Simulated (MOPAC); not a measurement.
# C4H8O2 (1,4-dioxane) at PM6

What is the vertical ionisation energy of C4H8O2 (1,4-dioxane) at PM6? 

Program for the calculation: MOPAC 23.2.5.

5 further runs of the same task are left out: 1 that didn't finish, 4 set aside as unsound or not needed.

## Step 1: Starting point

C4H8O2 has 14 atoms, charge 0, and is taken as a singlet. SMILES: `C1COCCO1`. The shape was relaxed beforehand at PM6. The six-membered ring is boat-like, not the chair, which as a rule lies lower.

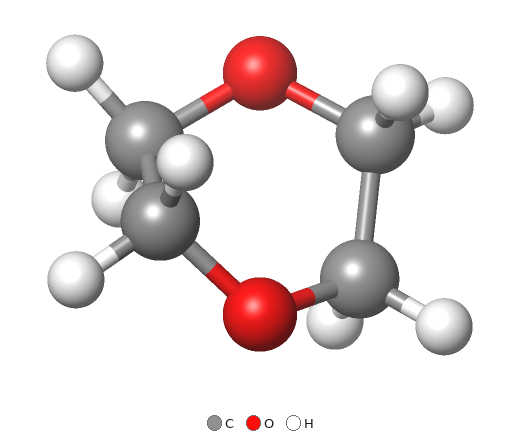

Viewed from a chosen angle; carbon grey, oxygen red, hydrogen white.

## Step 2: Vibrational wavenumbers at PM6

c4h8o2.mop reads:

```
PM6 CHARGE=0 THERMO FORCE AUX(PRECISION=6) T=10M THREADS=1
C4H8O2, PM6

C -0.756587 1 0.459855 1 1.074918 1
C 0.757525 1 0.282219 1 1.137469 1
O 1.213673 1 -0.774080 1 0.263036 1
C 0.373882 1 -0.999485 1 -0.891165 1
C -0.363574 1 0.267016 1 -1.315454 1
O -1.208145 1 0.778775 1 -0.260335 1
H -1.292711 1 -0.457503 1 1.380446 1
H -1.113426 1 1.321058 1 1.668057 1
H 1.293808 1 1.199898 1 0.833128 1
H 1.110844 1 -0.049999 1 2.130260 1
H 1.091353 1 -1.354749 1 -1.652595 1
H -0.324536 1 -1.813012 1 -0.621512 1
H 0.334706 1 1.080435 1 -1.585853 1
H -1.077781 1 0.092865 1 -2.140253 1
```

Command:

```sh
mopac c4h8o2.mop
```

c4h8o2.out:

```text
MOPAC v23.2.5
PM6 CALCULATION RESULTS
[...]
           Empirical Formula: C4 H8 O2  =    14 atoms
      MOLECULAR POINT GROUP   :   D2
[...]
 DIPOLE           X         Y         Z       TOTAL
 POINT-CHG.     0.000    -0.001    -0.000     0.001
 HYBRID        -0.000     0.000     0.000     0.000
 SUM            0.000    -0.000    -0.000     0.001
          GRADIENT NORM =   0.09643
[...]
          ZERO POINT ENERGY      69.597 KCAL/MOL
[...]
 FREQUENCY           100.70         C  4 -- C  5         +10.1% (317.9%)      0.0%
[...]
 FREQUENCY           187.45         C  4 -- C  5         +10.9% (180.4%)      0.0%
[...]
 FREQUENCY          2722.23         C  5 -- H 14         +17.1% ( 40.8%)     98.4%
[...]
 FREQUENCY          2725.16         C  2 -- H 10         +16.8% ( 40.4%)     98.3%
[...]
 FREQUENCY          2726.56         C  5 -- H 14         +14.1% ( 37.0%)     96.9%
[...]
 FREQUENCY          2727.98         C  1 -- H  8         +13.6% ( 36.4%)     96.7%
[...]
   TEMP. (K)   PARTITION FUNCTION   H.O.F.    ENTHALPY  HEAT CAPACITY ENTROPY
                                   KCAL/MOL   CAL/MOLE    CAL/K/MOL  CAL/K/MOL
 298.00  VIB.     0.9252D+01                  1881.3291    15.1479    10.7343
         ROT.     0.2782D+05                   888.2803     2.9808    23.3171
         INT.     0.2574D+06                  2769.6094    18.1287    34.0514
         TRA.     0.7995D+27                  1480.4672     4.9680    39.3383
         TOT.                      -82.657    4250.0766    23.0967    73.3897
 200.00  VIB.     0.3469D+01                   748.4116     8.3571     6.2141
         ROT.     0.1530D+05                   596.1613     2.9808    22.1285
[...]
           FORCE CONSTANT IN CARTESIAN COORDINATES (Millidynes/A)
    ATOM   CHEMICAL       X               Y               Z
   NUMBER   SYMBOL  FORCE CONSTANT  FORCE CONSTANT  FORCE CONSTANT
      1       C        7.347077        6.686925        6.471143
      2       C        7.346400        6.630717        6.528028
      3       O        4.214036        7.322113        1.765434
      4       C        6.896993        7.040978        6.567175
      5       C        6.896551        6.496824        7.111770
      6       O        4.215558        4.169679        4.916347
      7       H        1.204091        1.296770        2.957434
      8       H        1.214591        3.560822        0.684934
      9       H        1.204158        1.503511        2.750626
     10       H        1.212966        1.334208        2.913173
[...]
 * JOB ENDED NORMALLY *
[...]
```

Run time: 0.12 s. Hardware: 1 thread of Arm Neoverse N1, shared host.

## Step 3: The doublet cation: a single-point energy at PM6

run.mop reads:

```
DISP UHF DOUBLET CHARGE=1 1SCF PM6 AUX(PRECISION=9) THREADS=1
job C4H8O2

C     -0.756587 1     0.459855 1     1.074918 1
C      0.757525 1     0.282219 1     1.137469 1
O      1.213673 1    -0.774080 1     0.263036 1
C      0.373882 1    -0.999485 1    -0.891165 1
C     -0.363574 1     0.267016 1    -1.315454 1
O     -1.208145 1     0.778775 1    -0.260335 1
H     -1.292711 1    -0.457503 1     1.380446 1
H     -1.113426 1     1.321058 1     1.668057 1
H      1.293808 1     1.199898 1     0.833128 1
H      1.110844 1    -0.049999 1     2.130260 1
H      1.091353 1    -1.354749 1    -1.652595 1
H     -0.324536 1    -1.813012 1    -0.621512 1
H      0.334706 1     1.080435 1    -1.585853 1
H     -1.077781 1     0.092865 1    -2.140253 1
```

Command:

```sh
mopac run.mop
```

run.out:

```text
MOPAC v23.2.5
PM6 CALCULATION RESULTS
[...]
           Empirical Formula: C4 H8 O2  =    14 atoms
      MOLECULAR POINT GROUP   :   D2
[...]
     SCF FIELD WAS ACHIEVED
[...]
                              SUM =        133.78258 KCAL/MOL = FINAL HEAT OF FORMATION
          TOTAL ENERGY            =      -1172.11732 EV
          ELECTRONIC ENERGY       =      -4643.45864 EV
          CORE-CORE REPULSION     =       3471.34132 EV
          COSMO AREA              =        119.94 SQUARE ANGSTROMS
          COSMO VOLUME            =        109.59 CUBIC ANGSTROMS
          IONIZATION POTENTIAL    =         14.487152 EV
          ALPHA SOMO LUMO (EV)    =        -16.437 -4.828
          BETA  SOMO LUMO (EV)    =        -14.487 -9.091
          NO. OF ALPHA ELECTRONS  =         18
          NO. OF BETA  ELECTRONS  =         17
          MOLECULAR WEIGHT        =         88.1060         POINT GROUP:  D2
[...]
                             CARTESIAN COORDINATES
   1    C       -0.756587000     0.459855000     1.074918000
   2    C        0.757525000     0.282219000     1.137469000
   3    O        1.213673000    -0.774080000     0.263036000
   4    C        0.373882000    -0.999485000    -0.891165000
   5    C       -0.363574000     0.267016000    -1.315454000
   6    O       -1.208145000     0.778775000    -0.260335000
   7    H       -1.292711000    -0.457503000     1.380446000
   8    H       -1.113426000     1.321058000     1.668057000
   9    H        1.293808000     1.199898000     0.833128000
  10    H        1.110844000    -0.049999000     2.130260000
  11    H        1.091353000    -1.354749000    -1.652595000
  12    H       -0.324536000    -1.813012000    -0.621512000
  13    H        0.334706000     1.080435000    -1.585853000
[...]
              NET ATOMIC CHARGES AND DIPOLE CONTRIBUTIONS
  ATOM NO.   TYPE          CHARGE      No. of ELECS.   s-Pop       p-Pop
    1          C          -0.127131        4.1271     1.13029     2.99684
    2          C          -0.127126        4.1271     1.13030     2.99683
    3          O          -0.110596        6.1106     1.87951     4.23108
    4          C          -0.127133        4.1271     1.13026     2.99687
    5          C          -0.127124        4.1271     1.13028     2.99684
    6          O          -0.110624        6.1106     1.87954     4.23108
    7          H           0.217826        0.7822     0.78217
    8          H           0.214610        0.7854     0.78539
    9          H           0.217849        0.7822     0.78215
   10          H           0.214609        0.7854     0.78539
   11          H           0.214596        0.7854     0.78540
   12          H           0.217828        0.7822     0.78217
[...]
 DIPOLE           X         Y         Z       TOTAL
 POINT-CHG.     0.000     0.000     0.001     0.001
 HYBRID        -0.000    -0.000    -0.000     0.000
 SUM            0.000     0.000     0.001     0.001
[...]
                    (S**2)  =    0.766166
[...]
 * JOB ENDED NORMALLY *
[...]
```

Run time: 0.04 s. Hardware: 1 thread of Arm Neoverse N1, shared host.

## Step 4: Summary of results

Level: PM6.

```
                                          quantity           value
                     run 2, PM6: heat of formation  -82.7 kcal/mol
            run 2, PM6: lowest harmonic wavenumber        101 cm⁻¹
           run 2, PM6: highest harmonic wavenumber       2728 cm⁻¹
                     run 2, PM6: zero-point energy    291.2 kJ/mol
                      doublet cation: total energy    -43.07452 Eh
        doublet cation: HOMO energy (over α and β)       -14.49 eV
        doublet cation: LUMO energy (over α and β)        -9.09 eV
                 doublet cation: heat of formation  133.8 kcal/mol
                              doublet cation: ⟨S²⟩           0.766
vertical ionisation energy (to the doublet cation)        9.386 eV
```

In words: The vertical ionisation energy comes to 9.39 eV (216 kcal/mol). All 36 modes (run 2, PM6) are real, so the shape is a minimum at this level.
